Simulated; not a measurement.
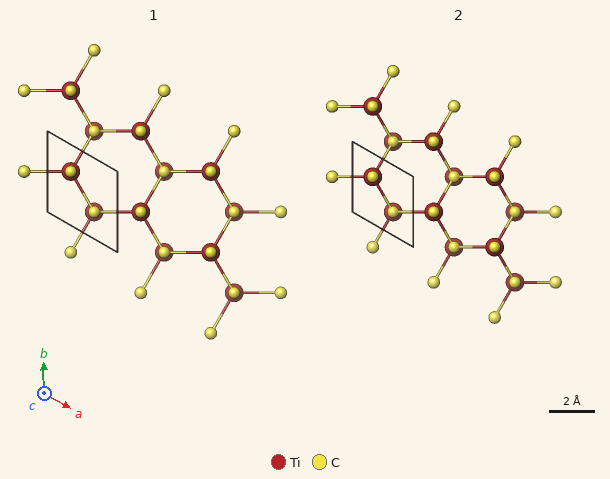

Two geometries of a crystal of TiC (built on the wurtzite_186 type) (coarse preliminary run), drawn at one scale. One is the start of a relaxation, the other its converged end. Style: ball-and-stick. Shown: the cell of the calculation, repeated 3 × 2 × 1 with one cell outlined, along the c axis.

Method: DFT r2SCAN, scalar-relativistic, plane waves, PAW. Settings: plane-wave cutoff 500 eV; k-point mesh 6 × 6 × 4; occupations gaussian; smearing width 0.1 eV; no spin polarisation; cell and atoms relaxed; force threshold 0.04 eV/Å; at most 70 steps.

Which of the two is the end point?

Structure 1 is the relaxed one. Case: wurtzite type (P6_3mc, No. 186). The largest moves relative to the cell, 0.23 Å, are those of Ti and C atoms. Largest moves by element: C 0.23 Å, Ti 0.23 Å. The volume changes by +13.0 %, with a = b 3.133 → 3.600 Å (+14.9 %), c 5.018 → 4.294 Å (−14.4 %). Among the contacts that change: C–Ti 3.100 → 2.192 Å, Ti–Ti 3.133 → 3.600 Å, C–Ti 1.917 → 2.101 Å, C–Ti 1.903 → 2.079 Å. New bonds form: C–Ti (3.10 → 2.19 Å). Bond angles that change, for instance: C–Ti–C 108.1° → 91.2°, Ti–C–Ti 108.1° → 91.2°, C–Ti–C 110.8° → 120.0°. The space group stays P6_3mc (No. 186). Over 10 accepted moves (12 points after the start) the energy falls by 596 meV per atom. The largest force component goes from 0.39 to 0.0056 eV/Å. Pressure: 48.80 GPa at the start and 0.30 GPa at the end. The line search rejected the trial step at point 6 of the run. At 1 point the geometry stayed and the basis and grid were re-selected for the new cell (energy shift of 2.2 meV per atom at most each time).

The r2SCAN cell relaxation behind this (4 atoms in its input) took 2.1 min on one thread of AMD EPYC 7R43 (Zen 3), with a peak memory of 0.49 GiB. Launch command: `dft run input.yaml --threads 1 --pin off --max-ram 2560MiB --backend cpu --events-out ev --progress --plain --runs-dir out`. The host was shared with other jobs. The program was a development build.
